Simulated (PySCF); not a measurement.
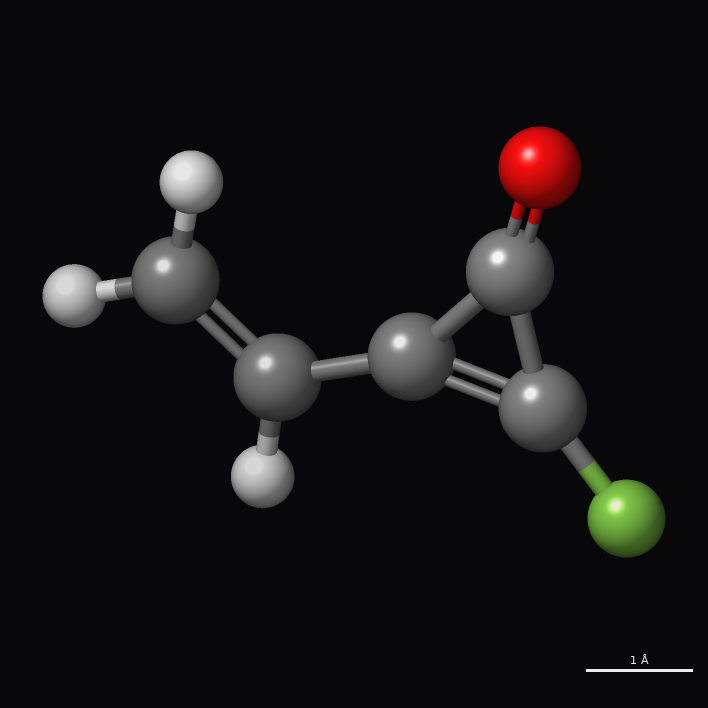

The picture shows a molecular structure as a ball-and-stick model. Multiple sticks mark multiple bonds (one Kekulé form). Colours: carbon grey, fluorine green, oxygen red, hydrogen white.

The computed structure is the end point of a GFN2-xTB optimisation. No frequency run is at hand to confirm it as a minimum.

Describe the molecule.

The molecule is C5H3FO. Its SMILES string is `C=Cc1c(F)c1=O`. Independent rings (smallest set): 1 of 3 members, 1 of them aromatic. Among its groups: alkene, C–F bond. This geometry has Cs symmetry. All atoms lie on one plane. Coordination, clear cases only: 2 C trigonal planar.

More results for the same structure follow; atom numbers are the same in all pictures, views and colours differ.

Shape

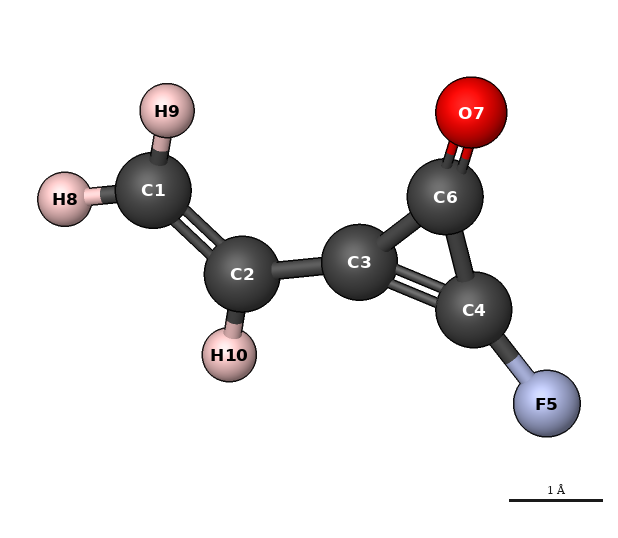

The atoms are numbered. No frequency run is at hand to confirm it as a minimum.

What are the angles C2–C1–H8, C2–C1–H9, C1–C2–C3, C1–C2–H10, C3–C2–H10, C2–C3–C4, C2–C3–C6, C4–C3–C6, C3–C4–F5, C3–C4–C6, F5–C4–C6, C3–C6–C4, C3–C6–O7, C4–C6–O7?

```json
{"angle": "C2–C1–H8", "degrees": "121.8"}
{"angle": "C2–C1–H9", "degrees": "121.0"}
{"angle": "C1–C2–C3", "degrees": "121.7"}
{"angle": "C1–C2–H10", "degrees": "121.6"}
{"angle": "C3–C2–H10", "degrees": "116.7"}
{"angle": "C2–C3–C4", "degrees": "147.8"}
{"angle": "C2–C3–C6", "degrees": "151.5"}
{"angle": "C4–C3–C6", "degrees": "60.7"}
{"angle": "C3–C4–F5", "degrees": "143.1"}
{"angle": "C3–C4–C6", "degrees": "63.1"}
{"angle": "F5–C4–C6", "degrees": "153.8"}
{"angle": "C3–C6–C4", "degrees": "56.2"}
{"angle": "C3–C6–O7", "degrees": "151.8"}
{"angle": "C4–C6–O7", "degrees": "151.9"}
```

Dipole moment

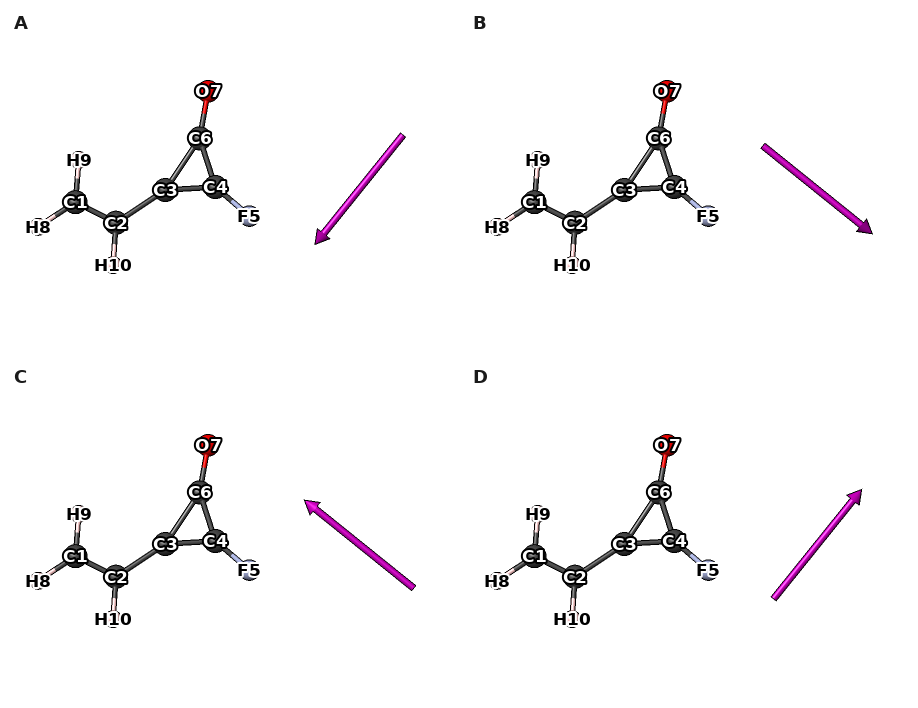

The same molecule four times, each with an arrow. No frequency run is at hand to confirm it as a minimum. Level of theory: CAM-B3LYP/def2-SVPD, gas phase (PySCF 2.14.0).

**Which arrow points along the dipole moment, from the negative to the positive end?**

A. The dipole moment is 4.38 D; it points from the side of O7 to the side of H8 (the outermost atoms at the two ends).

Polarisability

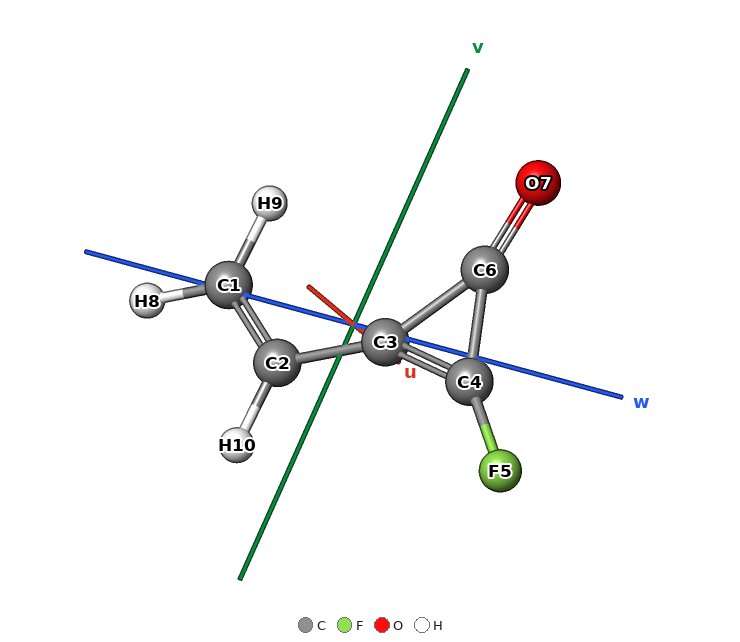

The lines u, v and w are the principal axes of the static dipole polarisability. No frequency run is at hand to confirm it as a minimum. Computed with CAM-B3LYP/def2-SVPD (PySCF 2.14.0).

**Along which axis is the molecule most polarisable, and along which least?**

Most along w (in the molecular plane, nearly parallel to the C3–C4 bond), least along u (normal to the molecular plane).

**Give the three principal values.**

u 37.1, v 64.5, w 87.8 bohr³; mean 63.1, anisotropy 43.9 bohr³.

Excitation

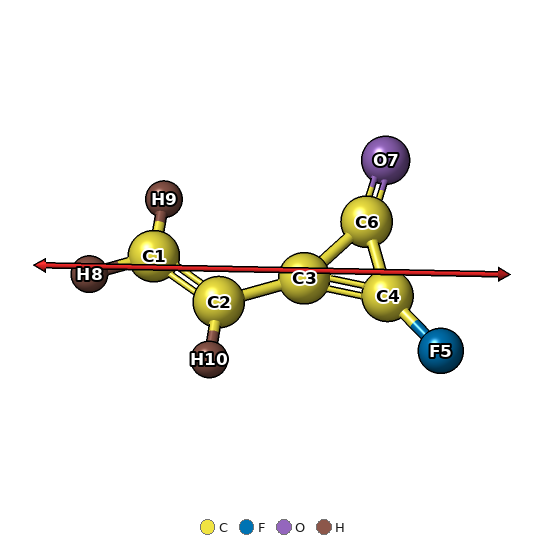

The double arrow shows the direction of the transition dipole to excited singlet state 2 (its length means nothing). No frequency run is at hand to confirm it as a minimum. Method: TDDFT CAM-B3LYP/def2-SVPD, vertical, gas phase, core orbitals frozen in the response (PySCF 2.14.0).

**How is the transition polarised?**

In the molecular plane, at 20° to the long direction C1···F5.

**Where does the transition lie, and how strong is it?**

5.63 eV (220 nm), oscillator strength 0.43, mainly HOMO−1 → LUMO (weight 0.96); transition dipole 4.48 D.

The TDDFT CAM-B3LYP/def2-SVPD run behind this (10 atoms in its input) took 24 s (wall time) on one thread of Arm Neoverse V2, with a peak memory of 0.73 GiB. The host was shared with other jobs.
